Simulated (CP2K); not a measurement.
# CH4F2Si (SMILES FC[SiH2]F) at PM6

Aim: the energy change on altering one bond length of CH4F2Si at PM6, from 2 runs. 

Program for the calculation: CP2K 2026.2.

2 further runs of the same task are left out: 2 set aside as unsound or not needed.

## 1. The structure to begin with

CH4F2Si: 8 atoms, total charge 0, spin state singlet. As SMILES, `FC[SiH2]F`. The coordinates come from a GFN2-xTB relaxation. This is one conformer, not always the lowest.

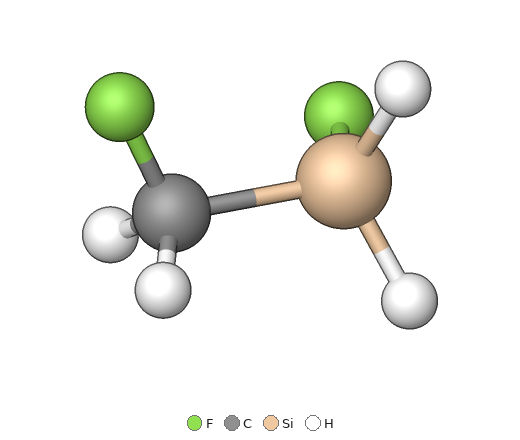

Viewed from a chosen angle; fluorine green, carbon grey, silicon light orange, hydrogen white.

## 2. The energy at PM6

qs.inp

```
&FORCE_EVAL
  METHOD QUICKSTEP
  &DFT
    &QS
      METHOD PM6
      EPS_DEFAULT 1.0E-10
      &SE
        &COULOMB
          CUTOFF [angstrom] 50
          RC_RANGE [angstrom] 0
        &END COULOMB
        &EXCHANGE
          CUTOFF [angstrom] 50
          RC_RANGE [angstrom] 0
        &END EXCHANGE
      &END SE
    &END QS
    &POISSON
      PERIODIC NONE
      POISSON_SOLVER ANALYTIC
    &END POISSON
    &SCF
      SCF_GUESS ATOMIC
      EPS_SCF 1.0E-07
      MAX_SCF 150
      &DIAGONALIZATION
        ALGORITHM STANDARD
      &END DIAGONALIZATION
      &MIXING
        METHOD DIRECT_P_MIXING
        ALPHA 0.4
      &END MIXING
    &END SCF
    &PRINT
      &MOMENTS
        PERIODIC F
        REFERENCE COM
        MAX_MOMENT 1
      &END MOMENTS
      &MO ON
        ENERGIES T
        OCCUPATION_NUMBERS T
        NDIGITS 6
        &EACH
          QS_SCF 0
        &END EACH
        ADD_LAST NUMERIC
      &END MO
      &HIRSHFELD OFF
      &END HIRSHFELD
    &END PRINT
  &END DFT
  &SUBSYS
    &CELL
      ABC 14.2 15.4 14.5
      PERIODIC NONE
    &END CELL
    &COORD
      F     -0.507660     1.719610    -0.704650
      C     -0.236260     0.879250     0.358810
      Si     0.332970    -0.838230    -0.269390
      F     -0.995130    -1.705340    -0.529400
      H     -1.156920     0.823310     0.946640
      H      0.524450     1.386010     0.957590
      H      1.038530    -1.537440     0.792540
      H      1.000020    -0.727170    -1.552140
    &END COORD
    &TOPOLOGY
      &CENTER_COORDINATES
      &END CENTER_COORDINATES
    &END TOPOLOGY
  &END SUBSYS
&END FORCE_EVAL

&GLOBAL
  PROJECT_NAME qs
  RUN_TYPE ENERGY
  PRINT_LEVEL MEDIUM
&END GLOBAL
```

On the command line:

```sh
OMP_NUM_THREADS=1 cp2k.psmp qs.inp > qs.out
```

Output:

```text
CP2K| version string:                                       CP2K version 2026.2
[...]
 GLOBAL| Method name                                                        CP2K
[...]
 GLOBAL| Run type                                                         ENERGY
[...]
                             - Atoms:                                          8
[...]
                             - Spherical basis functions:                     25
[...]
 Number of electrons:                                                         26
[...]
     1 P_Mix/Diag. 0.40E+00    0.0     0.71266705       -39.1744071616 -3.92E+01
[...]
    18 DIIS/Diag.  0.43E-07    0.0     0.00000008       -43.8761557098 -1.21E-13
  *** SCF run converged in    18 steps ***
  Core-core repulsion energy [eV]:                           1458.30991809267766
  Core Hamiltonian energy [eV]:                             -1982.92874342236451
  Two-electron integral energy [eV]:                        -1338.62417968131854
  Electronic energy [eV]:                                   -2652.24083326302343
  Total energy [eV]:                                        -1193.93091517034600
  Atomic reference energy [eV]:                              1187.71929482109977
  Heat of formation [kcal/mol]:                              -143.24337952653721
[...]
 SE_DIPOLE| Moment [Debye]         -1.75284539       0.18123299      -1.45894285
 SE_DIPOLE| Derivative [a.u.]       0.00000000       0.00000000       0.00000000
 ENERGY| Total FORCE_EVAL ( QS ) energy [hartree]            -43.876155709834691
[...]
```

Wall time 0.22 s (1 thread of Arm Neoverse V2, shared host).

## 3. The distorted shape at the same level

gas.inp

```
&GLOBAL
   PROJECT_NAME gas
   RUN_TYPE ENERGY
   PRINT_LEVEL MEDIUM
&END GLOBAL
&FORCE_EVAL
   METHOD Quickstep
   &DFT
      &QS
         METHOD PM6
         EPS_DEFAULT 1.0E-10
         &SE
            &COULOMB
               CUTOFF [angstrom] 50
               RC_RANGE [angstrom] 0
            &END COULOMB
            &EXCHANGE
               CUTOFF [angstrom] 50
               RC_RANGE [angstrom] 0
            &END EXCHANGE
         &END SE
      &END QS
      &POISSON
         PERIODIC NONE
         POISSON_SOLVER ANALYTIC
      &END POISSON
      &SCF
         SCF_GUESS ATOMIC
         EPS_SCF 1.0E-07
         MAX_SCF 150
         &DIAGONALIZATION
            ALGORITHM STANDARD
         &END DIAGONALIZATION
         &MIXING
            METHOD DIRECT_P_MIXING
            ALPHA 0.4
         &END MIXING
      &END SCF
      # extra output
      &PRINT
         &MOMENTS
            PERIODIC F
            REFERENCE COM
            MAX_MOMENT 1
         &END MOMENTS
         &MO ON
            ENERGIES T
            OCCUPATION_NUMBERS T
            NDIGITS 6
            &EACH
               QS_SCF 0
            &END EACH
            ADD_LAST NUMERIC
         &END MO
         &HIRSHFELD OFF
         &END HIRSHFELD
      &END PRINT
   &END DFT
   &SUBSYS
      # box in angstrom
      &CELL
         ABC 14.3 15.4 14.6
         PERIODIC NONE
      &END CELL
      &COORD
         F     -0.415615     1.725203    -0.763420
         C     -0.144215     0.884843     0.300040
         Si     0.425015    -0.832637    -0.328160
         F     -0.903085    -1.699747    -0.588170
         H     -1.156920     0.823310     0.946640
         H      0.616495     1.391603     0.898820
         H      1.130575    -1.531847     0.733770
         H      1.092065    -0.721577    -1.610910
      &END COORD
      &TOPOLOGY
         &CENTER_COORDINATES
         &END CENTER_COORDINATES
      &END TOPOLOGY
   &END SUBSYS
&END FORCE_EVAL
```

On the command line:

```sh
OMP_NUM_THREADS=1 cp2k.psmp -i gas.inp -o gas.out
```

Output:

```text
CP2K| version string:                                       CP2K version 2026.2
[...]
 GLOBAL| Method name                                                        CP2K
[...]
 GLOBAL| Run type                                                         ENERGY
[...]
                             - Atoms:                                          8
[...]
                             - Spherical basis functions:                     25
[...]
 Number of electrons:                                                         26
[...]
     1 P_Mix/Diag. 0.40E+00    0.0     0.72191296       -39.2254985526 -3.92E+01
[...]
    19 DIIS/Diag.  0.32E-07    0.0     0.00000006       -43.8728183945 -3.55E-14
  *** SCF run converged in    19 steps ***
  Core-core repulsion energy [eV]:                           1452.48193779620101
  Core Hamiltonian energy [eV]:                             -1982.10458392878604
  Two-electron integral energy [eV]:                        -1328.43491213616198
  Electronic energy [eV]:                                   -2646.32203999686681
  Total energy [eV]:                                        -1193.84010220066602
  Atomic reference energy [eV]:                              1187.71929482109977
  Heat of formation [kcal/mol]:                              -141.14918252955087
[...]
 SE_DIPOLE| Moment [Debye]         -1.65388812       0.15655501      -1.53219313
 SE_DIPOLE| Derivative [a.u.]       0.00000000       0.00000000       0.00000000
 ENERGY| Total FORCE_EVAL ( QS ) energy [hartree]            -43.872818394461142
[...]
```

Wall time 0.22 s (1 thread of Arm Neoverse V2, shared host).

## 4. What came out

At PM6:

| quantity | value |
| --- | --- |
| first shape: total energy | -43.87616 Eh |
| first shape: dipole moment | 2.29 D |
| first shape: HOMO energy | -10.91 eV |
| first shape: heat of formation | -143.2 kcal/mol |
| distorted shape: total energy | -43.87282 Eh |
| distorted shape: dipole moment | 2.26 D |
| distorted shape: HOMO energy | -10.84 eV |
| distorted shape: heat of formation | -141.1 kcal/mol |
| energy change with the C2–H5 bond stretched from 1.094 to 1.203 Å | 0.091 eV |

In words: With the C2–H5 bond stretched from 1.094 to 1.203 Å the energy rises by 0.09 eV (8.8 kJ/mol). The first shape isn't relaxed at this level, so the change isn't measured from a minimum.
